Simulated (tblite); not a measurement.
## Run report: CH₁₀BN₂Si (charge −1), dissociation calculation

The run: dissociation calculation of CH₁₀BN₂Si, charge −1, SMILES CN[BH2-]N[SiH3]. Method and program: GFN1-xTB, R-SCC (tblite 0.8.0).

The geometry comes from this level: GFN2-xTB.

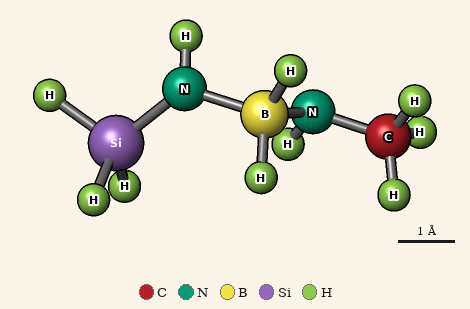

Fig. 1: The input geometry (ball-and-stick view, seen at a tilt). Bond lengths as drawn: B–H 1.22 to 1.23 Å, B–N 1.55 to 1.56 Å, C–H 1.09 to 1.11 Å, C–N 1.43 Å, H–N 1.01 to 1.02 Å, H–Si 1.48 to 1.50 Å and N–Si 1.68 Å.

Input (job.py):
```python
# GFN1-xTB bond snapping energies
import json
import numpy as np
from tblite.interface import Calculator
from tblite.interface import symbols_to_numbers

symbols = list(map(str, np.loadtxt("geom.xyz", skiprows=2, usecols=0, dtype=str, ndmin=1)))
numbers = np.array(symbols_to_numbers(symbols))
positions = np.loadtxt("geom.xyz", skiprows=2, usecols=(1, 2, 3), ndmin=2) / 0.5291772

def run(atoms, charge, uhf):
    xtb = Calculator("GFN1-xTB", numbers[atoms], positions[atoms], charge=charge, uhf=uhf)
    xtb.set("verbosity", 0)
    return xtb.singlepoint()

result = run(list(range(len(numbers))), -1, 0)
a, b = [0, 1, 2, 3, 4, 5, 6, 7, 8, 9, 11, 12, 13, 14], [10]  # atoms on either side of the bond
channels = [[-1, 1, 0, 1], [0, 0, -1, 0], [1, 1, -2, 1]]  # charge and unpaired electrons of a, then of b
print(f"whole molecule: E = {result.get('energy'):.8f} Eh")
print("fragment a:", " ".join(symbols[i] for i in a), "  fragment b:", " ".join(symbols[i] for i in b))
de = []
for qa, na, qb, nb in channels:
    ea, eb = run(a, qa, na).get("energy"), run(b, qb, nb).get("energy")
    de.append(float(ea + eb - result.get("energy")))
    print(f"a({qa:+d}, {na}) + b({qb:+d}, {nb}): E(a) = {ea:.6f}, E(b) = {eb:.6f} Eh, snapping energy {de[-1] * 27.211386:.3f} eV")
out = {k: np.asarray(result.get(k)).tolist() for k in ("energy", "gradient", "charges", "dipole", "orbital-energies", "orbital-occupations")}
out.update(symbols=symbols, positions=(positions * 0.529177210903).tolist(), snap=de)
json.dump(out, open("results.json", "w"))
```

File geom.xyz:
```
15

C     -1.616580     0.999770     1.562610
N     -1.053710     0.558690     0.319880
B     -0.170920    -0.719260     0.430570
N      0.402030    -1.027400    -0.979590
Si     1.804590    -0.390050    -1.643340
H     -2.240630     0.195580     1.960280
H     -0.872880     1.247980     2.352050
H     -2.252020     1.889810     1.421140
H     -0.480070     1.306220    -0.065420
H     -0.875170    -1.649190     0.786550
H      0.767870    -0.555480     1.207710
H     -0.356410    -1.202460    -1.622420
H      1.991550     1.084130    -1.822870
H      1.954220    -0.926950    -3.025450
H      2.998130    -0.811390    -0.881700
```

Launch command:
```bash
python job.py
```

Log:
```
whole molecule: E = -17.42883767 Eh
fragment a: C N B N Si H H H H H H H H H   fragment b: H
a(-1, 1) + b(+0, 1): E(a) = -16.814264, E(b) = -0.401429 Eh, snapping energy 5.800 eV
a(+0, 0) + b(-1, 0): E(a) = -16.644349, E(b) = -0.567809 Eh, snapping energy 5.896 eV
a(+1, 1) + b(-2, 1): E(a) = -16.130238, E(b) = 0.057523 Eh, snapping energy 36.902 eV
```

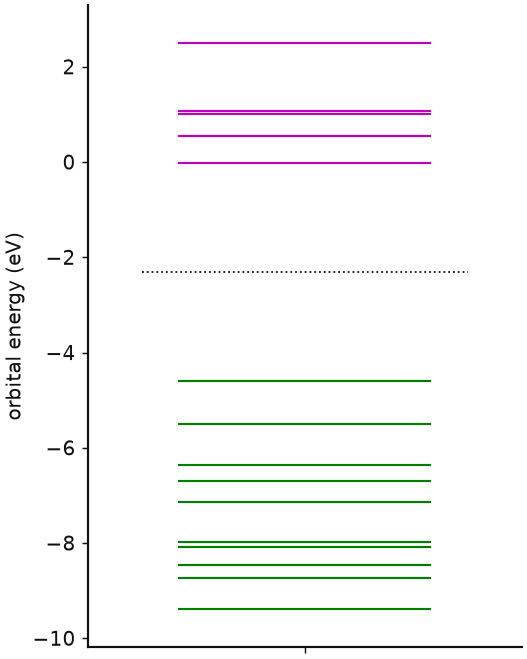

Fig. 2: Orbital energies near the frontier; the dotted line parts filled from empty levels, and levels within 0.02 eV of each other stand side by side. Highest filled −4.59 eV, lowest empty −0.01 eV, 4.58 eV apart.

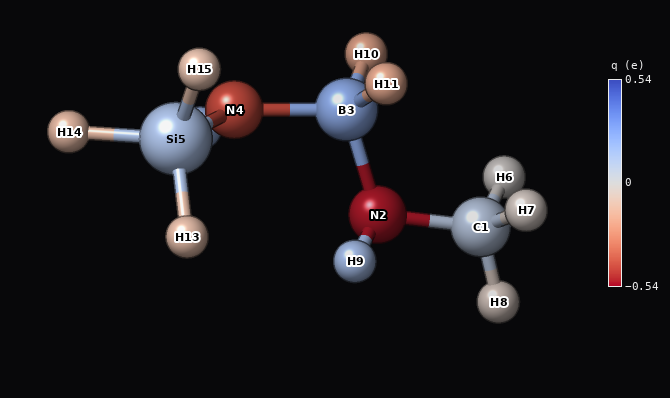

Fig. 3: Mulliken charges, as the colour of each atom (ball-and-stick view, seen at a tilt; atoms are numbered from 1 in the order of the input). By element: C +0.08, N −0.52 to −0.43, B +0.22, Si +0.13 and H −0.19 to +0.18 e.

Key numbers:

| quantity | value |
| --- | --- |
| outcome | converged |
| total energy | −17.428838 hartree |
| basis functions | 45 |
| largest force | 1.159 eV/Å |
| HOMO | −4.59 eV |
| LUMO | −0.01 eV |
| hardware | 1 thread of Intel Xeon @ 2.50GHz (Skylake/Cascade Lake), 189 GiB of memory available, shared host |
| wall time | 0.75 s |
| peak memory | 0.069 GiB |
